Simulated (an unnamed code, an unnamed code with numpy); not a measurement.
# Carriers in Ge, part 2 of 3

Aim: where do the bands of Ge have their extrema, how heavy are electrons and holes, and what Seebeck coefficient follows?

unnamed code; DFT r2SCAN, scalar-relativistic, plane waves, PAW; PAW set soft_1.

So far, gap on the ground-state mesh (eV): step 2 (a first look on a coarse mesh) 0.443; step 3 (relaxing cell and atoms, k-mesh 10×10×10, smearing width 0.02 eV) 0.365. The relaxed cell has a = 5.673 Å (conventional setting).

## Step 6: Locating the extrema

An extremum need not lie on a mesh point. Small steps around each candidate give slope and curvature, and a Newton step moves towards the true extremum.

input.yaml

```yaml
crystal:
  lattice:
    - [0.0, 2.8364011078, 2.8364011078]
    - [2.8364011078, 0.0, 2.8364011078]
    - [2.8364011078, 2.8364011078, 0.0]
  atoms:
    - { symbol: Ge, position: [0.0, 0.0, 0.0] }
    - { symbol: Ge, position: [0.25, 0.25, 0.25] }
kpoints:
  mp_grid: { grid: [10, 10, 10] }
hamiltonian:
  xc: r2scan
  pseudopotentials: { kind: paw, paw: { folder: soft_1 } }
scf:
  occupations: { method: gaussian, width: 0.01 }
  n_extra_bands: 8
output:
  eigenvalues: true
  eigenstates:
    kpoints:
      - [0.0, 0.388888889, 0.388888889]
      - [0.0, 0.41294515, 0.41294515]
      - [0.024056261, 0.388888889, 0.41294515]
      - [0.024056261, 0.41294515, 0.388888889]
      - [0.017010345, 0.405899234, 0.42290958]
      - [-0.017010345, 0.405899234, 0.388888889]
      - [0.017010345, 0.42290958, 0.405899234]
      - [-0.017010345, 0.388888889, 0.405899234]
      - [0.034020691, 0.405899234, 0.405899234]
      - [0.0, 0.371878543, 0.405899234]
      - [0.0, 0.364832628, 0.364832628]
      - [-0.024056261, 0.388888889, 0.364832628]
      - [-0.024056261, 0.364832628, 0.388888889]
      - [-0.017010345, 0.371878543, 0.354868198]
      - [0.017010345, 0.371878543, 0.388888889]
      - [-0.017010345, 0.354868198, 0.371878543]
      - [0.017010345, 0.388888889, 0.371878543]
      - [-0.034020691, 0.371878543, 0.371878543]
      - [0.0, 0.405899234, 0.371878543]
checkpoint:
  read: start.run
  write: ck
  compress: false
  write_wavefunctions: false
  write_every: 100000
```

Command:

```bash
dft run input.yaml --threads 4 --pin off --max-ram 9216MiB --backend cpu --events-out ev --progress --plain --runs-dir out
```

Numbers of over 12 decimals in the logs are rounded to 6 here.

What it wrote:

```text
[...]
Crystal: 2 atoms, lattice volume = 45.639 Å³
Basis set: ecut = 500 eV, 1139 PW (Γ), exchange–correlation on 120×120×120 points (64 copies of the dense FFT grid, shifted against one another)
Bands: 22, of which v1, the nominal top of the filled ones, is band 14 counted from 1 (13 counted from 0)
Symmetry: 48 space group operations
[...]
k-points: 47 of 1000
[...]
SCF iter   2: F=-8605.828685 eV  HF=-8605.828685 eV  |F-HF|=8.00e-11  |Δ(HF+E_count)|=   3.16e-8  Δρ=2.65e-7  dr2=1.67e-11  dr2_τ=8.89e-13  ethr=1.00e-12  ⟨swp⟩=4.4  Hψ=3452  notcnv=0
SCF 1 converged in 2 iterations: F = -8605.828685 eV  dr2 = 1.67e-11
[...]
SCF converged after 2 iterations
Free energy (F): -8605.828685 eV
[...]
Internal energy: -8605.828685 eV  (E = F + TS)
E sigma→0 (E₀):  -8605.828685 eV
Fermi energy:    8.422852 eV
[...]
--- Band table (eV; the first three rows and the last of 47) ---
  k-point 0: bands = [... 10 lower, -4.9929, 8.2404, 8.2404, 8.2404, 8.6050, 10.9649, 10.9649, 10.9649, ... 4 higher]
  k-point 1: bands = [... 10 lower, -4.8657, 6.4166, 8.0017, 8.0017, 9.5160, 11.2856, 11.2856, 11.6254, ... 4 higher]
  k-point 2: bands = [... 10 lower, -4.4914, 4.3804, 7.5413, 7.5413, 9.3473, 11.8781, 11.8781, 13.3541, ... 4 higher]
  k-point 46: bands = [... 10 lower, -0.8471, -0.8471, 4.2922, 4.2922, 11.9252, 11.9252, 14.3762, 14.3762, ... 4 higher]
```

Run time: 3.5 s. Hardware: 4 threads of Intel Xeon at 2.50GHz (Skylake/Cascade Lake), shared host; peak memory 0.46 GiB; 10 s of CPU time.

## Step 7: Search between mesh points

input.yaml, the sections that differ from step 6:

```yaml
output:
  eigenvalues: true
  eigenstates:
    kpoints:
      - [0.0, 0.401413006, 0.401413006]
      - [0.0, 0.40943176, 0.40943176]
      - [0.008018754, 0.401413006, 0.40943176]
      - [0.008018754, 0.40943176, 0.401413006]
      - [0.005670115, 0.407083121, 0.412753236]
      - [-0.005670115, 0.407083121, 0.401413006]
      - [0.005670115, 0.412753236, 0.407083121]
      - [-0.005670115, 0.401413006, 0.407083121]
      - [0.01134023, 0.407083121, 0.407083121]
      - [0.0, 0.395742891, 0.407083121]
      - [0.0, 0.393394252, 0.393394252]
      - [-0.008018754, 0.401413006, 0.393394252]
      - [-0.008018754, 0.393394252, 0.401413006]
      - [-0.005670115, 0.395742891, 0.390072776]
      - [0.005670115, 0.395742891, 0.401413006]
      - [-0.005670115, 0.390072776, 0.395742891]
      - [0.005670115, 0.401413006, 0.395742891]
      - [-0.01134023, 0.395742891, 0.395742891]
      - [0.0, 0.407083121, 0.395742891]
# crystal, kpoints, hamiltonian, scf, checkpoint: as in step 6
```

What it wrote:

```text
[...]
Crystal: 2 atoms, lattice volume = 45.639 Å³
Basis set: ecut = 500 eV, 1139 PW (Γ), exchange–correlation on 120×120×120 points (64 copies of the dense FFT grid, shifted against one another)
Bands: 22, of which v1, the nominal top of the filled ones, is band 14 counted from 1 (13 counted from 0)
Symmetry: 48 space group operations
[...]
k-points: 47 of 1000
[...]
--- Band table (eV; the first three rows and the last of 47) ---
  k-point 0: bands = [... 10 lower, -4.9929, 8.2404, 8.2404, 8.2404, 8.6050, 10.9649, 10.9649, 10.9649, ... 4 higher]
  k-point 1: bands = [... 10 lower, -4.8657, 6.4166, 8.0017, 8.0017, 9.5160, 11.2856, 11.2856, 11.6254, ... 4 higher]
  k-point 2: bands = [... 10 lower, -4.4914, 4.3804, 7.5413, 7.5413, 9.3473, 11.8781, 11.8781, 13.3541, ... 4 higher]
  k-point 46: bands = [... 10 lower, -0.8471, -0.8471, 4.2922, 4.2922, 11.9252, 11.9252, 14.3762, 14.3762, ... 4 higher]
[key lines of the parts left out:]
SCF converged after 2 iterations
Free energy (F): -8605.828685 eV
Fermi energy:    8.422852 eV
```

The job ended after 3 s (4 threads; peak memory 0.45 GiB).

## Step 8: Curvature at the band edges

The curvature is taken from levels at small steps around each extremum, in 13 directions and at two step lengths.

input.yaml, the sections that differ from step 7:

```yaml
output:
  eigenvalues: true
  eigenstates:
    kpoints:
      - [0.0, 0.0, 0.0]
      - [0.0, 0.003611418, 0.003611418]
      - [0.003611418, 0.0, 0.003611418]
      - [0.003611418, 0.003611418, 0.0]
      - [0.002553658, 0.002553658, 0.005107316]
      - [-0.002553658, 0.002553658, 0.0]
      - [0.002553658, 0.005107316, 0.002553658]
      - [-0.002553658, 0.0, 0.002553658]
      [... 204 more points cut here ...]
# crystal, kpoints, hamiltonian, scf, checkpoint: as in step 7
```

What it wrote:

```text
[...]
Crystal: 2 atoms, lattice volume = 45.639 Å³
Basis set: ecut = 500 eV, 1139 PW (Γ), exchange–correlation on 120×120×120 points (64 copies of the dense FFT grid, shifted against one another)
Bands: 22, of which v1, the nominal top of the filled ones, is band 14 counted from 1 (13 counted from 0)
Symmetry: 48 space group operations
[...]
k-points: 47 of 1000
[...]
SCF iter   2: F=-8605.828685 eV  HF=-8605.828685 eV  |F-HF|=8.00e-11  |Δ(HF+E_count)|=   3.16e-8  Δρ=2.65e-7  dr2=1.67e-11  dr2_τ=8.89e-13  ethr=1.00e-12  ⟨swp⟩=4.4  Hψ=3452  notcnv=0
SCF 1 converged in 2 iterations: F = -8605.828685 eV  dr2 = 1.67e-11
[...]
SCF converged after 2 iterations
Free energy (F): -8605.828685 eV
[...]
Internal energy: -8605.828685 eV  (E = F + TS)
E sigma→0 (E₀):  -8605.828685 eV
Fermi energy:    8.422852 eV
[...]
--- Band table (eV; the first three rows and the last of 47) ---
  k-point 0: bands = [... 10 lower, -4.9929, 8.2404, 8.2404, 8.2404, 8.6050, 10.9649, 10.9649, 10.9649, ... 4 higher]
  k-point 1: bands = [... 10 lower, -4.8657, 6.4166, 8.0017, 8.0017, 9.5160, 11.2856, 11.2856, 11.6254, ... 4 higher]
  k-point 2: bands = [... 10 lower, -4.4914, 4.3804, 7.5413, 7.5413, 9.3473, 11.8781, 11.8781, 13.3541, ... 4 higher]
  k-point 46: bands = [... 10 lower, -0.8471, -0.8471, 4.2922, 4.2922, 11.9252, 11.9252, 14.3762, 14.3762, ... 4 higher]
```

It took 7.2 s on 4 threads; peak memory 0.48 GiB; 25 s of CPU time.

This step gave:

```
gap                             : 0.3647 eV
least direct gap at the extrema : 0.3647 eV
```

Principal masses from central differences at 0.008 and 0.03 1/Å; none where several bands meet, where no mass tensor could be fitted or where the gap at the point is too small for a parabola. Band extrema:

| band | point | k1 | k2 | k3 | valleys in the zone | degeneracy | E - E_VBM (eV) | direct gap there (eV) | m1 (m_e) | m2 (m_e) | m3 (m_e) | DOS mass of one valley (m_e) | conductivity mass (m_e) | non-parabolicity (1/eV) |
| --- | --- | --- | --- | --- | --- | --- | --- | --- | --- | --- | --- | --- | --- | --- |
| conduction | Γ | 0 | 0 | 0 | 1 | 1 | 0.3647 | 0.3647 | 0.0174 | 0.0174 | 0.0174 | 0.0174 | 0.0174 | 2.7 |
| conduction | L | 0 | 0 | -0.5 | 4 | 1 | 0.4391 | 1.908 | 0.0793 | 0.0793 | 1.66 | 0.218 | 0.116 | 0.5 |
| conduction | Γ-X 0.80 | 0 | 0.4017 | 0.4017 | 6 | 1 | 0.7909 | 3.812 | 0.185 | 0.185 | 0.907 | 0.314 | 0.252 | - |
| valence | Γ | 0 | 0 | 0 | 1 | 3 | 0 | 0.3647 | - | - | - | - | - | - |

Cartesian directions of the cell. Directional masses, by row:

| band | point | branch from the edge | offset from the edge (eV) | m along 100 (m_e) | m along 010 (m_e) | m along 001 (m_e) | m along 110 (m_e) | m along 101 (m_e) | m along 011 (m_e) | m along 111 (m_e) |
| --- | --- | --- | --- | --- | --- | --- | --- | --- | --- | --- |
| conduction | Γ | 1 | 0 | 0.0174 | 0.0174 | 0.0174 | 0.0174 | 0.0174 | 0.0174 | 0.0174 |
| conduction | L | 1 | 0 | 0.116 | 0.116 | 0.116 | 0.217 | 0.0793 | 0.0793 | 0.0886 |
| conduction | Γ-X 0.80 | 1 | 0 | 0.908 | 0.185 | 0.185 | 0.307 | 0.307 | 0.185 | 0.252 |
| valence | Γ | 1 | 0 | 0.212 | 0.212 | 0.212 | 1.55 | 1.55 | 1.55 | 0.488 |
| valence | Γ | 2 | 0 | 0.212 | 0.212 | 0.212 | 0.212 | 0.212 | 0.212 | 0.488 |
| valence | Γ | 3 | 0 | 0.0172 | 0.0172 | 0.0172 | 0.0162 | 0.0162 | 0.0162 | 0.0158 |

The band alignment (eV, zero at the valence-band maximum):

|  | energy (eV) |
| --- | --- |
| conduction Γ | 0.36 |
| conduction L | 0.44 |
| conduction Γ-X 0.80 | 0.79 |
| valence Γ | 0.00 |
| valence Γ | 0.00 |
| valence Γ | 0.00 |

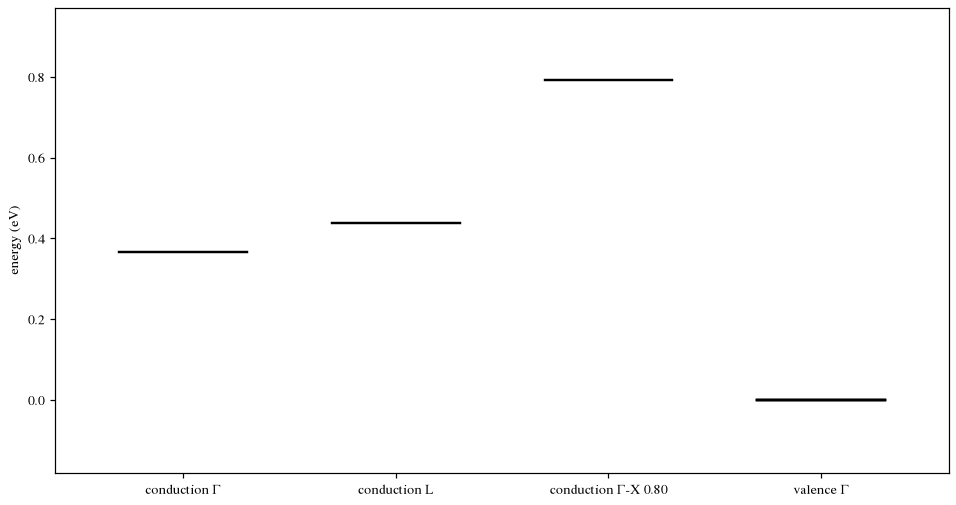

Band alignment.

The refined gap is 0.365 eV, within a few meV of the value on the ground-state mesh. The valence top is threefold here, which spin–orbit coupling would split.

## Step 9: Boltzmann transport at constant relaxation time

The bands are interpolated by star functions and summed on a fine mesh. With rigid bands and one relaxation time τ, the Seebeck coefficient is free of τ and the conductivities scale with it.

This step: DFT r2SCAN, scalar-relativistic, plane waves, PAW; PAW set soft_1 (unnamed code with numpy post-processing).

Numbers from this step:

- hole density-of-states mass at 300 K: 0.689 m_e, all valleys
- electron density-of-states mass at 300 K: 0.0967 m_e, all valleys; rough where light
- gap used: 0.3647 eV

(Part 2 of 3 ends here.)

[Launcher and loader lines and one remark on files are left out of these logs.]

[Logs are printed without paths, hosts, clocks, repeated set-up lines and the standing remarks that a program may print on its own settings, such as how far it seeks lower states.]

[Hosts, paths, dates, database ids (printed as entryN), source tags and the programs' standing remarks are cut or masked in the printed files.]
